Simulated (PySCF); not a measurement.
**Run report: GaH3Cl2O, geometry relaxation**

The run: geometry relaxation of GaH3Cl2O. Method and program: RKS PBE0-D4/def2-TZVP, density fitting (PySCF 2.14.0).

The geometry is a transition state displaced along its imaginary mode. The reaction was set up to form Ga1–O6 and H2–H5 and to break Ga1–H2 and H5–O6 (atoms counted from 1 in the order of the input); sticks are drawn by distance alone.

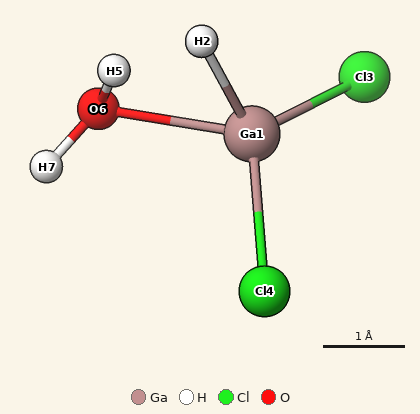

Figure 1. The structure as given in the input (ball-and-stick view, seen at a tilt; atoms are numbered from 1 in the order of the input). Sticks mark near contacts. Bond lengths as drawn: Cl–Ga 2.10 to 2.15 Å, Ga–H 1.67 Å, Ga–O 2.00 Å and H–O 0.96 to 0.97 Å.

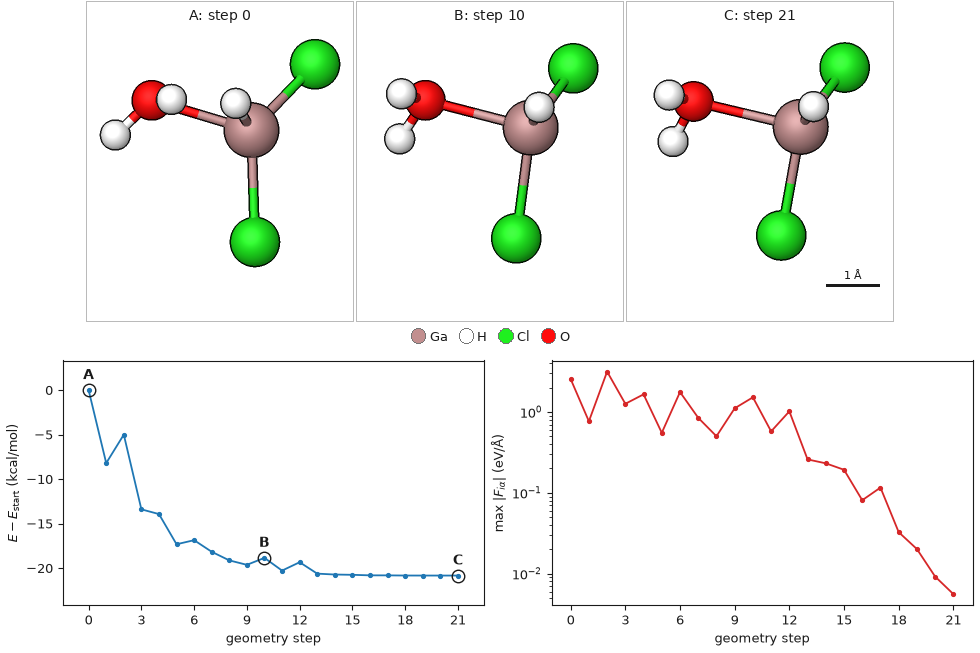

Figure 2. Frames of the relaxation (ball-and-stick view, seen at a tilt) above the curves, on which the letters mark them (the first geometry is step 0 here and step 1 in the log).

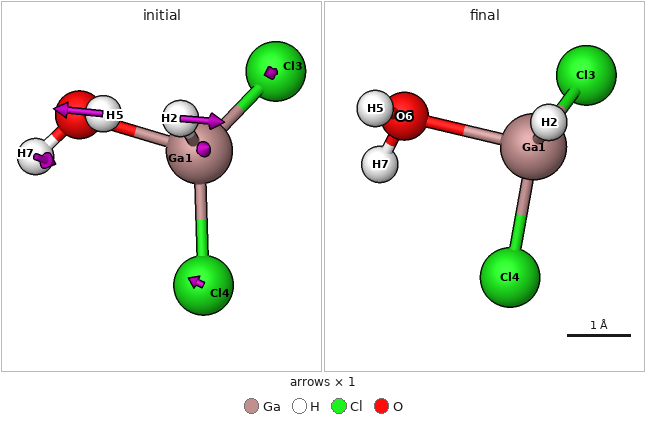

Figure 3. Before (left) and after (right) the relaxation, at one scale (ball-and-stick view, seen at a tilt). The pink arrows give the displacements, at true length. Over 21 geometry steps the energy falls by 20.8 kcal/mol. The largest force component goes from 2.6 to 0.0056 eV/Å. The atom that moves furthest after the best rigid fit is H5 (0.82 Å). By element the largest moves are H 0.82 Å, Ga 0.36 Å, Cl 0.29 Å, O 0.04 Å. Among the contacts that change: Ga1–O6 1.995 → 2.121 Å, Ga1–H2 1.671 → 1.553 Å, Ga1–Cl3 2.105 → 2.148 Å, Ga1–Cl4 2.150 → 2.178 Å. Among the angles that change: Ga1–O6–H5 70.5° → 114.2°, H2–Ga1–O6 72.6° → 101.0°, Cl4–Ga1–O6 108.6° → 91.7°. (Atoms are counted from 1 in the order of the input.)

The input and output of the run follow.

### The input
```python
import json, numpy as np
from pyscf import gto, scf, dft, mp, cc
EV, BOHR = 27.211386245988, 0.529177210903
mol = gto.M(atom="""
Ga 0.253276 -0.606689 -0.364289
H 1.014833 0.833446 -0.735784
Cl -0.662090 -1.602564 -1.976792
Cl 1.205128 -1.664183 1.248176
H -0.033283 1.226839 0.055086
O -0.850465 0.866536 0.404904
H -0.927399 0.946416 1.368599
""", basis="def2-tzvp", charge=0, spin=0, max_memory=8670, verbose=0)
def mean_field(mol, dm=None):
    mf = dft.RKS(mol, xc="pbe0").density_fit()
    mf.conv_tol = 1e-9; mf.grids.level = 4
    mf.kernel(dm0=dm)
    if not mf.converged: mf = mf.newton().run(mf.mo_coeff, mf.mo_occ)
    assert mf.converged
    return mf
def d4(mol):
    from pyscf.dispersion.dftd4 import DFTD4Dispersion
    real = gto.M(atom=[(mol.atom_pure_symbol(i), mol.atom_coord(i)) for i in range(7)], unit='B', charge=mol.charge, spin=None, basis='def2-svp', verbose=0)
    r = DFTD4Dispersion(real, xc="pbe0", atm=True).get_dispersion(grad=True); return r["energy"], r["gradient"]
def energy_and_gradient(mol, dm=None):
    mf = mean_field(mol, dm); e, g = d4(mol)
    return mf, (mf.e_tot + e) * EV, (mf.nuc_grad_method().kernel()[:7] + g) * EV / BOHR
out = {}
# rational-function steps on a BFGS-updated Hessian; the first Hessian (eV/A^2) comes from GFN2-xTB
H = np.load("h0.npy"); x = mol.atom_coords(unit="A").ravel(); dm = old = None; trust = 0.2; steps = []
for it in range(90):
    mol.set_geom_(x.reshape(-1, 3), unit="A"); mf, e, g = energy_and_gradient(mol, dm); g = g.ravel(); dm = mf.make_rdm1()
    print(f"relax step {it + 1}: E = {e:.6f} eV, largest force component {abs(g).max():.4f} eV/A", flush=True); steps.append([e, x.reshape(-1, 3).tolist(), (-g).reshape(-1, 3).tolist()])
    if abs(g).max() < 0.008: out['converged'] = True; break
    if old is not None:
        s, z = x - old[0], g - old[1]
        if s @ z > 1e-8: H = H + np.outer(z, z) / (s @ z) - np.outer(H @ s, H @ s) / (s @ H @ s)
        trust = max(0.03, trust / 2) if e > old[2] + 1e-4 else min(0.35, trust * 1.3)
    w, V = np.linalg.eigh(H); w = np.maximum(abs(w), 0.08); f = V.T @ g; M = np.diag(np.append(w, 0.0)); M[-1, :-1] = M[:-1, -1] = f
    dx = V @ (-f / (w - np.linalg.eigvalsh(M)[0])); big = np.linalg.norm(dx.reshape(-1, 3), axis=1).max(); dx *= min(1, trust / big)
    old = (x, g, e); x = x + dx
out.update(energy=e, forces=steps[-1][2], positions=steps[-1][1], steps=steps)
out['s2'] = mf.spin_square()[0]; out['nelec'] = mol.nelec
print(f"Total energy {out['energy']:.6f} eV, <S^2> {out['s2']:.4f}")
json.dump(out, open("out.json", "w"), default=float)
```

Launched with:
```bash
OMP_NUM_THREADS=4 python run.py
```

### Log
```
relax step 1: E = -79506.534018 eV, largest force component 2.5550 eV/A
relax step 2: E = -79506.889373 eV, largest force component 0.7672 eV/A
relax step 3: E = -79506.750754 eV, largest force component 3.1581 eV/A
relax step 4: E = -79507.114706 eV, largest force component 1.2629 eV/A
relax step 5: E = -79507.137737 eV, largest force component 1.6528 eV/A
relax step 6: E = -79507.284813 eV, largest force component 0.5527 eV/A
relax step 7: E = -79507.264935 eV, largest force component 1.7645 eV/A
relax step 8: E = -79507.321533 eV, largest force component 0.8470 eV/A
relax step 9: E = -79507.363360 eV, largest force component 0.5011 eV/A
relax step 10: E = -79507.385050 eV, largest force component 1.1108 eV/A
relax step 11: E = -79507.351161 eV, largest force component 1.5190 eV/A
relax step 12: E = -79507.413118 eV, largest force component 0.5757 eV/A
relax step 13: E = -79507.372338 eV, largest force component 1.0190 eV/A
relax step 14: E = -79507.427945 eV, largest force component 0.2591 eV/A
relax step 15: E = -79507.432298 eV, largest force component 0.2317 eV/A
relax step 16: E = -79507.433696 eV, largest force component 0.1928 eV/A
relax step 17: E = -79507.436275 eV, largest force component 0.0810 eV/A
relax step 18: E = -79507.436363 eV, largest force component 0.1161 eV/A
relax step 19: E = -79507.437135 eV, largest force component 0.0326 eV/A
relax step 20: E = -79507.437241 eV, largest force component 0.0201 eV/A
relax step 21: E = -79507.437287 eV, largest force component 0.0092 eV/A
relax step 22: E = -79507.437301 eV, largest force component 0.0056 eV/A
Total energy -79507.437301 eV, <S^2> 0.0000
```

### Trajectory as extended XYZ (Å, eV, eV/Å), 22 frames, from step=1 to step=22
```
7
Properties=species:S:1:pos:R:3:forces:R:3 step=1 energy=-79506.53402
Ga    0.2533   -0.6067   -0.3643    1.4133  -0.0821  -0.4753
H     1.0148    0.8334   -0.7358    0.4668  -0.8355  -0.3834
Cl   -0.6621   -1.6026   -1.9768   -0.3337  -0.3177  -0.2037
Cl    1.2051   -1.6642    1.2482   -0.2311  -0.0347   0.0085
H    -0.0333    1.2268    0.0551    1.0826   1.8358  -0.0102
O    -0.8505    0.8665    0.4049   -2.5550  -0.6358   1.3438
H    -0.9274    0.9464    1.3686    0.1572   0.0704  -0.2798
7
Properties=species:S:1:pos:R:3:forces:R:3 step=2 energy=-79506.88937
Ga    0.3342   -0.6146   -0.4081    0.7118   0.0317  -0.2223
H     1.0327    0.7646   -0.7636    0.7672  -0.2506  -0.5542
Cl   -0.6800   -1.6371   -1.9651   -0.2157  -0.2161  -0.0521
Cl    1.1838   -1.6903    1.2476   -0.1512  -0.0712   0.0276
H    -0.0882    1.4132    0.1027   -0.6698   0.0721   0.5352
O    -0.8327    0.8426    0.4141   -0.5111   0.4188   0.4380
H    -0.9498    0.9215    1.3721    0.0690   0.0157  -0.1729
7
Properties=species:S:1:pos:R:3:forces:R:3 step=3 energy=-79506.75075
Ga    0.5064   -0.5576   -0.5112   -1.6902  -2.1487   0.0252
H     1.2616    0.6576   -0.8247    0.9878   1.2716  -0.5630
Cl   -0.8158   -1.6837   -1.8689    0.6982   0.5208   0.5809
Cl    1.1023   -1.6533    1.2723   -0.1906   0.2454  -0.2635
H    -0.1907    1.4348    0.2121   -0.0954   0.9988  -0.6718
O    -1.0330    0.9895    0.3596    1.5905  -0.9977   3.1581
H    -0.8305    0.8135    1.3597   -1.3001   0.1096  -2.2660
7
Properties=species:S:1:pos:R:3:forces:R:3 step=4 energy=-79507.11471
Ga    0.5480   -0.5840   -0.5268   -1.2629  -1.1564   0.2078
H     1.3214    0.6673   -0.9047    0.4384   0.3646  -0.3059
Cl   -0.7975   -1.7059   -1.8668    0.6723   0.5143   0.5211
Cl    1.0639   -1.6965    1.2794   -0.0746   0.2866  -0.3828
H    -0.2328    1.5250    0.2321   -0.4987   0.2399  -0.1848
O    -0.9638    0.9102    0.4149    1.0378   0.1359  -0.4347
H    -0.9388    0.8846    1.3706   -0.3123  -0.3852   0.5793
7
Properties=species:S:1:pos:R:3:forces:R:3 step=5 energy=-79507.13774
Ga    0.3926   -0.6243   -0.4830    0.8521   1.6528  -0.2292
H     1.3055    0.6703   -0.9286   -0.4064  -0.8165   0.1005
Cl   -0.7220   -1.6742   -1.9181   -0.4394  -0.3488  -0.3554
Cl    1.0461   -1.6533    1.2603   -0.0065  -0.2539   0.4333
H    -0.2579    1.6317    0.1826   -1.1018  -1.0722   0.9723
O    -0.8960    0.9071    0.4552    0.9014   0.2962   0.2033
H    -0.8679    0.7434    1.4304    0.2001   0.5420  -1.1250
7
Properties=species:S:1:pos:R:3:forces:R:3 step=6 energy=-79507.28481
Ga    0.3977   -0.6119   -0.4981    0.3306   0.1386   0.5527
H     1.3217    0.5215   -1.0312    0.1415   0.0231   0.0159
Cl   -0.7010   -1.7209   -1.9205   -0.3990  -0.2377  -0.2184
Cl    0.8748   -1.6734    1.3482   -0.1106   0.1960  -0.2339
H    -0.1931    1.6400    0.2364   -0.0646   0.3198   0.1268
O    -0.8345    0.9563    0.4532    0.0769  -0.3319  -0.4543
H    -0.8658    0.8885    1.4109    0.0250  -0.1084   0.2117
7
Properties=species:S:1:pos:R:3:forces:R:3 step=7 energy=-79507.26493
Ga    0.4864   -0.5768   -0.4986   -1.1580  -0.9569  -0.1489
H     1.4013    0.4916   -1.0470    0.5295   0.4400  -0.3854
Cl   -0.9373   -1.7071   -1.7606    0.5787   0.4873   0.4648
Cl    0.9929   -1.6568    1.2985    0.0169   0.0332   0.0678
H    -0.2064    1.7142    0.2839   -1.3342  -1.5015   0.1312
O    -0.8045    0.9039    0.3848    1.4516   1.7645  -0.1594
H    -0.9331    0.8301    1.3388   -0.0849  -0.2668   0.0304
7
Properties=species:S:1:pos:R:3:forces:R:3 step=8 energy=-79507.32153
Ga    0.4025   -0.6328   -0.4463   -0.0108   0.1207  -0.8470
H     1.4957    0.3876   -1.0510   -0.4580  -0.5295   0.1540
Cl   -1.0498   -1.7097   -1.7051    0.5215   0.4367   0.4577
Cl    0.8783   -1.6634    1.3833   -0.0624   0.0337   0.1295
H    -0.1034    1.7069    0.2169    0.1257   0.4141  -0.0344
O    -0.7455    1.0036    0.3244   -0.0532  -0.4279   0.2823
H    -0.8793    0.9060    1.2790   -0.0628  -0.0481  -0.1419
7
Properties=species:S:1:pos:R:3:forces:R:3 step=9 energy=-79507.36336
Ga    0.4026   -0.6251   -0.4682    0.5011   0.3634   0.0202
H     1.4687    0.3997   -1.0584   -0.2256  -0.3466   0.1572
Cl   -0.8867   -1.6877   -1.7911   -0.1782  -0.0797  -0.0500
Cl    0.8113   -1.6266    1.4242   -0.0997   0.1468  -0.1558
H    -0.1360    1.7056    0.2389    0.0151   0.2891   0.1572
O    -0.7630    0.9864    0.3503   -0.1315  -0.4835   0.3176
H    -0.8986    0.8456    1.3055    0.1193   0.1105  -0.4466
7
Properties=species:S:1:pos:R:3:forces:R:3 step=10 energy=-79507.38505
Ga    0.4030   -0.6269   -0.4969   -0.0859  -0.0012  -0.0677
H     1.4265    0.3136   -1.1835    0.1225   0.0339  -0.0390
Cl   -1.0090   -1.6905   -1.7168   -0.0500   0.0187   0.0558
Cl    0.8406   -1.5645    1.3937    0.0671  -0.1270   0.1643
H    -0.1686    1.7455    0.2274   -0.4087  -0.3542   0.2594
O    -0.6978    0.9491    0.4173    0.3421   0.5683  -1.1108
H    -0.7940    0.8710    1.3600    0.0132  -0.1387   0.7381
7
Properties=species:S:1:pos:R:3:forces:R:3 step=11 energy=-79507.35116
Ga    0.4546   -0.6335   -0.4768   -0.3353  -0.4555   0.2469
H     1.6467    0.1485   -1.0943    0.0004  -0.0771  -0.0534
Cl   -1.1291   -1.5924   -1.6252    0.3709   0.1885   0.1553
Cl    0.6800   -1.6072    1.4965   -0.0272   0.2900  -0.4260
H    -0.0894    1.8382    0.2714   -1.0084  -1.5020  -0.0965
O    -0.6459    1.0012    0.2450    0.7336   1.5190   1.2234
H    -0.9133    0.8414    1.1852    0.2653   0.0370  -1.0502
7
Properties=species:S:1:pos:R:3:forces:R:3 step=12 energy=-79507.41312
Ga    0.4269   -0.6503   -0.4604   -0.1802  -0.0292  -0.0746
H     1.5660    0.1737   -1.0953    0.1443   0.0802  -0.1459
Cl   -1.0840   -1.6295   -1.6330    0.0252  -0.0011   0.0137
Cl    0.7845   -1.5664    1.4613   -0.0320  -0.0382   0.1624
H    -0.1243    1.7757    0.2166    0.3002   0.5757  -0.0012
O    -0.6884    1.0115    0.2867   -0.2534  -0.5492   0.0625
H    -0.8772    0.8815    1.2251   -0.0043  -0.0383  -0.0173
7
Properties=species:S:1:pos:R:3:forces:R:3 step=13 energy=-79507.37234
Ga    0.3848   -0.6620   -0.4653    0.5417   0.1124   0.0872
H     1.5490    0.1218   -1.2609   -0.5018  -0.3879   0.4771
Cl   -1.0642   -1.7716   -1.6015   -0.0209   0.0910   0.0590
Cl    0.6378   -1.4871    1.5787    0.0063   0.2441  -0.5207
H    -0.1399    1.8493    0.1654   -0.2261  -0.3114   0.0977
O    -0.6322    1.0270    0.3214    0.2468   0.4108  -1.0190
H    -0.7330    0.9188    1.2606   -0.0460  -0.1588   0.8185
7
Properties=species:S:1:pos:R:3:forces:R:3 step=14 energy=-79507.42795
Ga    0.4031   -0.6542   -0.4713    0.1994   0.0619   0.0008
H     1.5589    0.1260   -1.1892   -0.1234  -0.1179   0.0993
Cl   -1.0898   -1.6934   -1.6097   -0.0434   0.0208   0.0042
Cl    0.7108   -1.5087    1.5109   -0.0068   0.0535  -0.0747
H    -0.1281    1.8302    0.2119   -0.1295  -0.1397   0.0593
O    -0.6464    1.0186    0.3028    0.0993   0.1794  -0.2591
H    -0.8067    0.8781    1.2417    0.0038  -0.0577   0.1698
7
Properties=species:S:1:pos:R:3:forces:R:3 step=15 energy=-79507.43230
Ga    0.4339   -0.6612   -0.4616   -0.2317  -0.1022   0.0859
H     1.5856    0.0834   -1.1764    0.0993   0.0142  -0.0584
Cl   -1.1243   -1.6689   -1.5634    0.1256   0.0498   0.0798
Cl    0.7306   -1.4626    1.5467   -0.0192   0.0472  -0.1136
H    -0.1338    1.8284    0.1993   -0.0028   0.0713   0.0575
O    -0.6536    1.0204    0.2567   -0.0205  -0.1026   0.0444
H    -0.8462    0.8605    1.1922    0.0484   0.0224  -0.0954
7
Properties=species:S:1:pos:R:3:forces:R:3 step=16 energy=-79507.43370
Ga    0.4244   -0.6653   -0.4488    0.0841   0.0870  -0.1256
H     1.6099    0.0374   -1.1709   -0.0270  -0.0131  -0.0048
Cl   -1.1273   -1.6661   -1.5392   -0.0474  -0.0464  -0.0291
Cl    0.7294   -1.4478    1.5476   -0.0161  -0.0292   0.1246
H    -0.1338    1.8460    0.2082   -0.1034  -0.1652  -0.0291
O    -0.6530    1.0295    0.2325    0.1052   0.1928   0.1800
H    -0.8675    0.8686    1.1637    0.0040  -0.0259  -0.1156
7
Properties=species:S:1:pos:R:3:forces:R:3 step=17 energy=-79507.43628
Ga    0.4136   -0.6606   -0.4651    0.0522   0.0220  -0.0154
H     1.6006    0.0388   -1.1901   -0.0434  -0.0256   0.0111
Cl   -1.1367   -1.6790   -1.5480   -0.0059   0.0136  -0.0057
Cl    0.6967   -1.4472    1.5431   -0.0009   0.0004   0.0241
H    -0.1264    1.8511    0.2130    0.0093   0.0291   0.0242
O    -0.6370    1.0358    0.2557   -0.0529  -0.0491   0.0429
H    -0.8336    0.8641    1.1882    0.0408   0.0097  -0.0810
7
Properties=species:S:1:pos:R:3:forces:R:3 step=18 energy=-79507.43636
Ga    0.4236   -0.6637   -0.4567   -0.0009  -0.0056   0.1092
H     1.5993    0.0354   -1.1897    0.0268  -0.0035  -0.0063
Cl   -1.1224   -1.6904   -1.5339   -0.0194  -0.0236  -0.0112
Cl    0.7004   -1.4146    1.5755   -0.0118   0.0340  -0.0924
H    -0.1439    1.8487    0.1975   -0.0201  -0.0173  -0.0028
O    -0.6511    1.0297    0.2385    0.0471   0.0602  -0.1125
H    -0.8395    0.8603    1.1692   -0.0223  -0.0443   0.1161
7
Properties=species:S:1:pos:R:3:forces:R:3 step=19 energy=-79507.43714
Ga    0.4195   -0.6630   -0.4577   -0.0220  -0.0052  -0.0040
H     1.6007    0.0208   -1.1987    0.0047  -0.0059  -0.0003
Cl   -1.1426   -1.6835   -1.5257    0.0173   0.0069   0.0099
Cl    0.6978   -1.4159    1.5665   -0.0007   0.0045  -0.0070
H    -0.1377    1.8560    0.2062   -0.0211  -0.0326   0.0127
O    -0.6425    1.0351    0.2405    0.0100   0.0311  -0.0092
H    -0.8376    0.8563    1.1706    0.0112   0.0012  -0.0020
7
Properties=species:S:1:pos:R:3:forces:R:3 step=20 energy=-79507.43724
Ga    0.4166   -0.6628   -0.4575    0.0193   0.0128   0.0052
H     1.6043    0.0139   -1.1965   -0.0091  -0.0065   0.0047
Cl   -1.1413   -1.6861   -1.5238   -0.0097  -0.0055  -0.0076
Cl    0.6902   -1.4095    1.5700   -0.0020   0.0039  -0.0017
H    -0.1379    1.8574    0.2084    0.0098   0.0126   0.0034
O    -0.6442    1.0384    0.2371   -0.0198  -0.0201   0.0159
H    -0.8396    0.8554    1.1668    0.0110   0.0028  -0.0199
7
Properties=species:S:1:pos:R:3:forces:R:3 step=21 energy=-79507.43729
Ga    0.4155   -0.6625   -0.4577    0.0054   0.0049   0.0047
H     1.6031    0.0111   -1.1981   -0.0025  -0.0022   0.0005
Cl   -1.1441   -1.6875   -1.5210   -0.0028  -0.0018  -0.0038
Cl    0.6879   -1.4037    1.5721    0.0001   0.0002   0.0002
H    -0.1401    1.8581    0.2096    0.0051   0.0029  -0.0005
O    -0.6455    1.0382    0.2367   -0.0092  -0.0009  -0.0046
H    -0.8384    0.8528    1.1660    0.0035  -0.0032   0.0037
7
Properties=species:S:1:pos:R:3:forces:R:3 step=22 energy=-79507.43730
Ga    0.4144   -0.6619   -0.4571   -0.0013   0.0016   0.0045
H     1.6012    0.0114   -1.1982    0.0038   0.0007  -0.0009
Cl   -1.1438   -1.6887   -1.5208   -0.0023  -0.0022  -0.0021
Cl    0.6859   -1.4004    1.5741    0.0001   0.0003  -0.0019
H    -0.1427    1.8577    0.2105    0.0020  -0.0001   0.0011
O    -0.6486    1.0379    0.2364   -0.0054  -0.0015  -0.0056
H    -0.8391    0.8496    1.1657    0.0025   0.0011   0.0050
```

### Results in brief

| quantity | value |
| --- | --- |
| outcome | converged |
| total energy | −79507.4373 eV |
| largest force (length of the vector) at the end | 0.008 eV/Å |
| hardware | 4 threads of Arm Neoverse N1, 77 GiB of memory available, shared host |
| wall time | 6.4 min (CPU time 23 min) |
| peak memory | 1.6 GiB |
